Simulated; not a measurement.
**FePb3O: what a guessed cell relaxes into**

The task: take a trial cell of FePb3O to zero force and stress.

Computed with an electronic-structure code (DFT PBE, scalar-relativistic, plane waves, PAW, unless a step's input says otherwise).

## (1) The structure to begin with

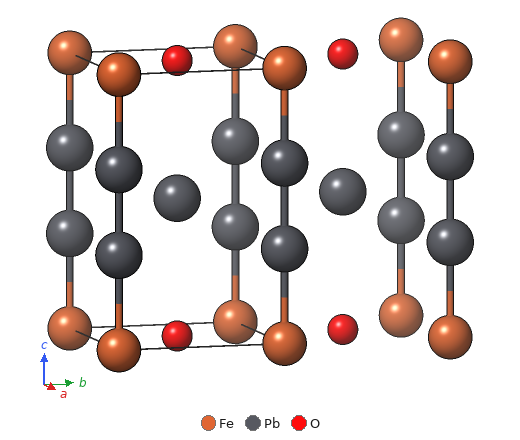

The starting structure, seen slightly off an axis (iron orange, lead dark grey, oxygen red). 1×2×1 cells are drawn. Atoms on the faces are drawn again on the opposite ones.

Structure file:

```xyz
5
Lattice="4.3633 0.0000 0.0000 0.0000 4.3633 0.0000 0.0000 0.0000 7.0157" Properties=species:S:1:pos:R:3 pbc="T T T"
Fe    0.0000    0.0000    0.0000
Pb    2.1816    2.1816    3.5079
Pb    0.0000    0.0000    4.5988
Pb    0.0000    0.0000    2.4169
O     2.1816    2.1816    0.0000
```

A structure generator made this guess: random cell by space group and Wyckoff sites (P4/mmm, No. 123). Lengths come from tabulated atomic sizes and are only a guess.

## (2) Probe: one point on a coarse mesh

input.yaml

```yaml
crystal:
  lattice:
    - [4.36326442, 0.0, 0.0]
    - [0.0, 4.36326442, 0.0]
    - [0.0, 0.0, 7.01570953]
  atoms:
    - { symbol: Fe, position: [0.0, 0.0, 0.0], spin: 4.0 }
    - { symbol: Pb, position: [0.5, 0.5, 0.5] }
    - { symbol: Pb, position: [0.0, 0.0, 0.65550067] }
    - { symbol: Pb, position: [0.0, 0.0, 0.34449933] }
    - { symbol: O, position: [0.5, 0.5, 0.0] }
basis:
  ecutwfc: 420
kpoints:
  mp_grid: { grid: [4, 4, 4] }
hamiltonian:
  xc: pbe
scf:
  occupations: { method: gaussian, width: 0.1 }
  lower_state_search: "off"
output:
  forces: true
  stress: true
  eigenvalues: true
  populations: true
magnetization:
  spin_polarized: true
```

Started as:

```console
dft run input.yaml --threads 1 --pin off --max-ram 2560MiB --backend cpu --events-out ev --progress --plain --runs-dir out
```

Log, shortened:

```text
Warning: RAYON_NUM_THREADS=1 ignored (pool sized by the plan → 1); use --threads N
[...]
Pseudopotentials: kind: paw
Pseudopotential: Fe, paw, valence charge 16, recommended cutoff 420 eV (normal), Fe.paw
Pseudopotential: Pb, paw, valence charge 14, recommended cutoff 420 eV (normal), Pb.paw
Pseudopotential: O, paw, valence charge 6, recommended cutoff 420 eV (normal), O.paw
Functional definition: PBE
[...]
Crystal: 5 atoms, lattice volume = 133.566 Å³
Basis set: ecut = 420 eV, 2607 PW (Γ), exchange–correlation on 60×60×96 points (8 copies of the dense FFT grid, shifted against one another)
Bands: 41, of which v1, the nominal top of the filled ones, is band 32 counted from 1 (31 counted from 0)
Symmetry: 16 space group operations
[...]
  atom   1  Fe    -0.00000000    -0.00000000     0.00000000
  atom   2  Pb     0.00000000     0.00000000     0.00000000
  atom   3  Pb     0.00000000     0.00000000    15.29504361
  atom   4  Pb     0.00000000     0.00000000   -15.29504361
  atom   5  O      0.00000000    -0.00000000     0.00000000
[...]
--- Stress (GPa, compression-positive) ---
       -0.635367       0.000000       0.000000
        0.000000      -0.635367       0.000000
        0.000000       0.000000      49.722792
  P = ⅓ Tr σ = 16.1507 GPa (161.507 kbar)
--- Band table (eV; the first three rows and the last of 36) ---
[...]
--- Löwdin populations: 5 sites ---
  site symbol       q [e]    m [muB]
     0     Fe     15.1479     3.2667
     1     Pb     13.8408     0.0956
     2     Pb     13.9735    -0.1027
     3     Pb     13.9735    -0.1027
     4      O      6.7125    -0.5461
  spilling = 0.005497 (of n_electrons = 64.000000)
```

Run time: 31 s. Hardware: 1 thread of Arm Neoverse V2, shared host; peak memory 0.47 GiB.

Per atom:

```
atom  moment in the atom's sphere (μB)  Löwdin electrons
 Fe1                              3.02             15.15
 Pb2                              0.04             13.84
 Pb3                             -0.02             13.97
 Pb4                             -0.02             13.97
  O5                             -0.52              6.71
```

The Löwdin counts miss 0.35 of the 64 electrons, which the atomic orbitals do not span, so they are no charges.

From the probe: pressure 16.2 GPa, largest force 15.30 eV/Å, gap on this mesh none (metal). A cheap, loose relaxation comes first.

(Part 1 of 3 ends here.)
